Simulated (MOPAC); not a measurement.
## Run report: BBrCl (charge +1), geometry relaxation

System: BBrCl, charge +1.
Method: PM6-DH2X, closed shell, dispersion DH2X (MOPAC 23.2.5).

The geometry was optimised with PM6-DH2X.

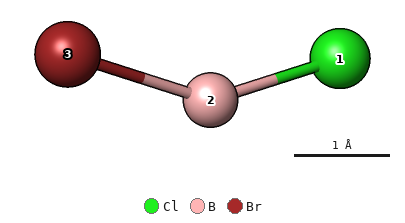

Figure 1. The starting structure (ball-and-stick view, seen at an oblique angle; atoms are numbered from 1 in the order of the input). Bond lengths as drawn: B–Br 1.85 Å and B–Cl 1.69 Å.

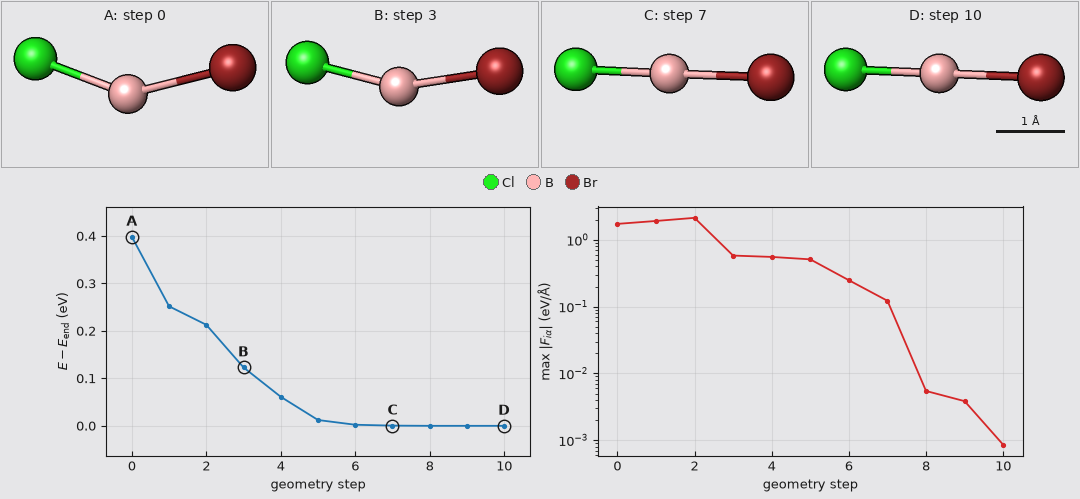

Figure 2. Frames of the relaxation (ball-and-stick view, seen at a tilt) above the curves, on which the letters mark them (steps are counted from 0).

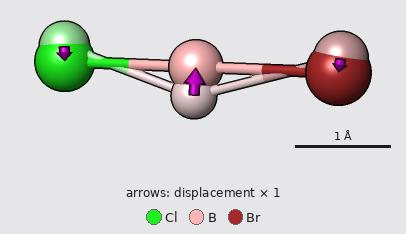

Figure 3. Start (faint) and end (solid) with the displacements as pink arrows, at true length (ball-and-stick view, seen at a tilt). The two geometries are laid on each other by the best rigid fit. The energy falls by 0.398 eV in 10 geometry steps. The largest force component goes from 1.7 to 0.00086 eV/Å. The largest move after the best rigid fit is that of B2, 0.31 Å. Largest moves by element: B 0.31 Å, Cl 0.16 Å, Br 0.15 Å. Among the contacts that change: B2–Br3 1.846 → 1.760 Å, Cl1–B2 1.689 → 1.619 Å. Among the angles that change: Cl1–B2–Br3 149.9° → 180.0°. (Atoms are counted from 1 in the order of the input.)

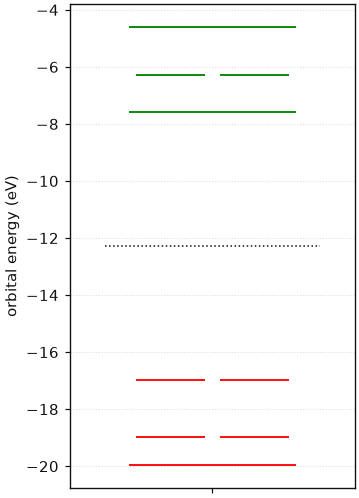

Figure 4. Orbital energies near the frontier; the dotted line parts filled from empty levels, and levels within 0.02 eV of each other stand side by side. Highest filled −16.99 eV, lowest empty −7.57 eV, 9.42 eV apart.

These pictures come from the run below.

Input file (calc.mop):
```
pm6-dh2x disp cycles=300 charge=1 gnorm=0.05 aux(precision=9) threads=1
BBrCl

Cl -0.259534 1 1.697644 1 0.019650 1
B -0.239975 1 0.015316 1 -0.126959 1
Br 0.597513 1 -1.603041 1 0.166845 1
```

Command:
```bash
mopac calc.mop
```

What the program printed:
```
MOPAC v23.2.5
PM6-DH2X CALCULATION RESULTS

 *  PM6-DH2X   - CORRECT DISPERSION, HALOGEN AND HYDROGEN BOND TERMS USING PM6-DH2X
 *
 *
 *
 *                 CHARGE ON SYSTEM = +1
 *
 *
 *
 *  THREADS=1  - MULTI-THREADING NOT USED
 *  CYCLES=    - DO A MAXIMUM OF 300 STEPS
 *  GNORM      - EXIT WHEN GRADIENT NORM DROPS BELOW 0.050
 *  AUX        - OUTPUT AUXILIARY INFORMATION
 *  DISP       - PRINT DISPERSION AND HYDROGEN BOND ENERGIES
pm6-dh2x disp cycles=300 charge=1 gnorm=0.05 aux(precision=9) threads=1
 BBrCl

   ATOM   CHEMICAL          X               Y               Z
  NUMBER   SYMBOL      (ANGSTROMS)     (ANGSTROMS)     (ANGSTROMS)

     1      Cl         -0.25953400  *   1.69764400  *   0.01965000  *
     2       B         -0.23997500  *   0.01531600  *  -0.12695900  *
     3      Br          0.59751300  *  -1.60304100  *   0.16684500  *

          CARTESIAN COORDINATES

    NO.       ATOM           X           Y           Z

     1        Cl         -0.2595      1.6976      0.0197
     2         B         -0.2400      0.0153     -0.1270
     3        Br          0.5975     -1.6030      0.1668

           Empirical Formula: Cl B Br  =     3 atoms

      MOLECULAR POINT GROUP   :   Cs

      RHF CALCULATION, NO. OF DOUBLY OCCUPIED LEVELS = 8

          Geometry optimization using EF

          DIAGONAL MATRIX USED AS START HESSIAN

 CYCLE:     1 TIME:   0.008 TIME LEFT:  2.00D  GRAD.:    72.735 HEAT:  177.8003
 CYCLE:     2 TIME:   0.000 TIME LEFT:  2.00D  GRAD.:    69.435 HEAT:  174.4204
 CYCLE:     3 TIME:   0.000 TIME LEFT:  2.00D  GRAD.:    67.542 HEAT:  173.5218
 CYCLE:     4 TIME:   0.000 TIME LEFT:  2.00D  GRAD.:    25.366 HEAT:  171.4503
 CYCLE:     5 TIME:   0.008 TIME LEFT:  2.00D  GRAD.:    18.026 HEAT:  170.0226
 CYCLE:     6 TIME:   0.000 TIME LEFT:  2.00D  GRAD.:    16.360 HEAT:  168.8954
 CYCLE:     7 TIME:   0.000 TIME LEFT:  2.00D  GRAD.:     8.125 HEAT:  168.6650
 CYCLE:     8 TIME:   0.000 TIME LEFT:  2.00D  GRAD.:     3.824 HEAT:  168.6229
 CYCLE:     9 TIME:   0.000 TIME LEFT:  2.00D  GRAD.:     0.192 HEAT:  168.6128
 CYCLE:    10 TIME:   0.008 TIME LEFT:  2.00D  GRAD.:     0.125 HEAT:  168.6128
 CYCLE:    11 TIME:   0.000 TIME LEFT:  2.00D  GRAD.:     0.034 HEAT:  168.6127

     GRADIENT =  0.03395 IS LESS THAN CUTOFF =  0.05000

 -------------------------------------------------------------------------------
 pm6-dh2x disp cycles=300 charge=1 gnorm=0.05 aux(precision=9) threads=1
 BBrCl

     GEOMETRY OPTIMISED USING EIGENVECTOR FOLLOWING (EF).
     SCF FIELD WAS ACHIEVED

                              PM6-DH2X CALCULATION

          FINAL HEAT OF FORMATION =        168.61274 KCAL/MOL =     705.47569 KJ/MOL

          TOTAL ENERGY            =     -12231.08565 KCAL/MOL = ELECTRONIC ENERGY + CORE-CORE REPULSION
          ENERGY OF ATOMS         =      12399.84468 KCAL/MOL
                              SUM =        168.75903 KCAL/MOL
          DISPERSION ENERGY       =         -0.14629 KCAL/MOL
                              SUM =        168.61274 KCAL/MOL = FINAL HEAT OF FORMATION

          TOTAL ENERGY            =       -530.39007 EV
          ELECTRONIC ENERGY       =       -985.29892 EV
          CORE-CORE REPULSION     =        454.90885 EV
          COSMO AREA              =         99.26 SQUARE ANGSTROMS
          COSMO VOLUME            =         82.99 CUBIC ANGSTROMS

          GRADIENT NORM           =          0.03395          =       0.01960 PER ATOM
          IONIZATION POTENTIAL    =         16.988425 EV
          HOMO LUMO ENERGIES (EV) =        -16.988 -7.570
          NO. OF FILLED LEVELS    =          8
          MOLECULAR WEIGHT        =        126.1670         POINT GROUP:  C*v

          MOLECULAR DIMENSIONS (Angstroms)

            Atom       Atom       Distance
           Br     3   Cl     1     3.37853
            B     2   Cl     1     0.00033
           Br     3    B     2     0.00000

          SCF CALCULATIONS        =         12

          WALL-CLOCK TIME         =      0.023 SECONDS
          COMPUTATION TIME        =      0.025 SECONDS

   ATOM   CHEMICAL          X               Y               Z
  NUMBER   SYMBOL      (ANGSTROMS)     (ANGSTROMS)     (ANGSTROMS)

     1      Cl         -0.34530748  *   1.65412528  *  -0.02996984  *
     2       B          0.07809336  *   0.09347957  *   0.04927742  *
     3      Br          0.53765700  *  -1.60280267  *   0.13507472  *

                             CARTESIAN COORDINATES

   1   Cl       -0.345307485     1.654125281    -0.029969842
   2    B        0.078093357     0.093479567     0.049277417
   3   Br        0.537657003    -1.602802671     0.135074719

           Empirical Formula: Cl B Br  =     3 atoms

      MOLECULAR POINT GROUP   :   C*v

                  EIGENVALUES
 -32.11639 -31.82906 -23.77992 -19.96690 -18.96035 -18.96035 -16.98842 -16.98842
  -7.57021  -6.26638  -6.26638  -4.59761  76.12160  76.36477  76.36477  77.08408
  77.08408 104.35446 104.48318 104.48318 104.89311 104.89311

              NET ATOMIC CHARGES AND DIPOLE CONTRIBUTIONS

  ATOM NO.   TYPE          CHARGE      No. of ELECS.   s-Pop       p-Pop       d-Pop
    1         Cl           0.268010        6.7320     1.99100     4.73803     0.00296
    2          B           0.485175        2.5148     1.05173     1.46310
    3         Br           0.246815        6.7532     1.95936     4.78949     0.00434
 DIPOLE           X         Y         Z       TOTAL
 POINT-CHG.    -0.827     3.052    -0.154     3.165
 HYBRID         0.074    -0.273     0.014     0.283
 SUM           -0.753     2.779    -0.140     2.883

          ATOMIC ORBITAL ELECTRON POPULATIONS

     Atom    s        px        py        pz      x^2-y^2     xz        z^2       yz        xy
    1 Cl   1.99100   1.75752   1.17859   1.80192   0.00107   0.00005   0.00040   0.00064   0.00081
    2  B   1.05173   0.38470   0.71932   0.35907
    3 Br   1.95936   1.78760   1.16688   1.83502   0.00163   0.00007   0.00062   0.00086   0.00116

 *                    *
 * JOB ENDED NORMALLY *
 *                    *

 TOTAL JOB TIME:             0.02 SECONDS

 == MOPAC DONE ==
```

Trajectory as extended XYZ (Å, eV, eV/Å), 11 frames, from step=0 to step=10:
```
3
Properties=species:S:1:pos:R:3:forces:R:3 step=0 energy=7.71015
Cl   -0.2595    1.6976    0.0197   -0.4867  -1.7351  -0.4205
B    -0.2400    0.0153   -0.1270    1.6027   0.5978   0.9070
Br    0.5975   -1.6030    0.1668   -1.1160   1.1372  -0.4865
3
Properties=species:S:1:pos:R:3:forces:R:3 step=1 energy=7.56359
Cl   -0.2568    1.6168    0.0135   -0.5893   1.6161  -0.1624
B    -0.1882    0.0460   -0.0966    1.2430  -1.9192   0.4811
Br    0.5767   -1.5604    0.1598   -0.6536   0.3031  -0.3187
3
Properties=species:S:1:pos:R:3:forces:R:3 step=2 energy=7.52462
Cl   -0.2658    1.6158    0.0087   -0.3981  -0.2573  -0.2356
B    -0.1275   -0.0122   -0.0698    0.0061   2.1373   0.2026
Br    0.5603   -1.5384    0.1531    0.3920  -1.8800   0.0330
3
Properties=species:S:1:pos:R:3:forces:R:3 step=3 energy=7.43479
Cl   -0.2792    1.6434    0.0042   -0.3583  -0.1715  -0.2065
B    -0.1210    0.0245   -0.0629    0.5614   0.5822   0.3525
Br    0.5668   -1.5703    0.1536   -0.2031  -0.4106  -0.1460
3
Properties=species:S:1:pos:R:3:forces:R:3 step=4 energy=7.37288
Cl   -0.3016    1.6576   -0.0064   -0.2589  -0.0086  -0.1385
B    -0.0664    0.0556   -0.0310    0.5556  -0.1082   0.2850
Br    0.5617   -1.5912    0.1489   -0.2967   0.1167  -0.1465
3
Properties=species:S:1:pos:R:3:forces:R:3 step=5 energy=7.32400
Cl   -0.3384    1.6732   -0.0245   -0.0062  -0.2640  -0.0281
B     0.0368    0.0917    0.0272    0.2233  -0.2470   0.0956
Br    0.5483   -1.6148    0.1396   -0.2171   0.5110  -0.0675
3
Properties=species:S:1:pos:R:3:forces:R:3 step=6 energy=7.31401
Cl   -0.3427    1.6617   -0.0279   -0.0113  -0.0575  -0.0115
B     0.0617    0.0944    0.0407    0.1053  -0.1913   0.0381
Br    0.5420   -1.6082    0.1369   -0.0940   0.2488  -0.0266
3
Properties=species:S:1:pos:R:3:forces:R:3 step=7 energy=7.31218
Cl   -0.3455    1.6505   -0.0304    0.0003   0.0406   0.0038
B     0.0827    0.0923    0.0516   -0.0434   0.0819  -0.0154
Br    0.5361   -1.5999    0.1345    0.0432  -0.1225   0.0117
3
Properties=species:S:1:pos:R:3:forces:R:3 step=8 energy=7.31174
Cl   -0.3450    1.6543   -0.0298   -0.0019  -0.0024  -0.0014
B     0.0769    0.0932    0.0486    0.0055   0.0007   0.0030
Br    0.5379   -1.6028    0.1352   -0.0036   0.0017  -0.0016
3
Properties=species:S:1:pos:R:3:forces:R:3 step=9 energy=7.31174
Cl   -0.3454    1.6542   -0.0300    0.0019  -0.0038   0.0005
B     0.0783    0.0935    0.0494   -0.0017   0.0021  -0.0007
Br    0.5376   -1.6029    0.1351   -0.0003   0.0017   0.0002
3
Properties=species:S:1:pos:R:3:forces:R:3 step=10 energy=7.31174
Cl   -0.3453    1.6541   -0.0300    0.0008   0.0006   0.0003
B     0.0781    0.0935    0.0493   -0.0009  -0.0001  -0.0004
Br    0.5377   -1.6028    0.1351    0.0001  -0.0005   0.0002
```

Key numbers:

```json
{"quantity": "outcome", "value": "converged"}
{"quantity": "total energy", "value": "−19.491476 hartree"}
{"quantity": "dispersion energy", "value": "−0.000233 hartree"}
{"quantity": "heat of formation", "value": "168.61 kcal/mol"}
{"quantity": "basis functions", "value": "22"}
{"quantity": "largest force", "value": "0.001 eV/Å"}
{"quantity": "HOMO", "value": "−16.99 eV"}
{"quantity": "LUMO", "value": "−7.57 eV"}
{"quantity": "hardware", "value": "1 thread of Arm Neoverse V1, 24 GiB of memory available, shared host"}
{"quantity": "peak memory", "value": "0.082 GiB"}
```

Notes:

MOPAC's energies along a path are heats of formation.
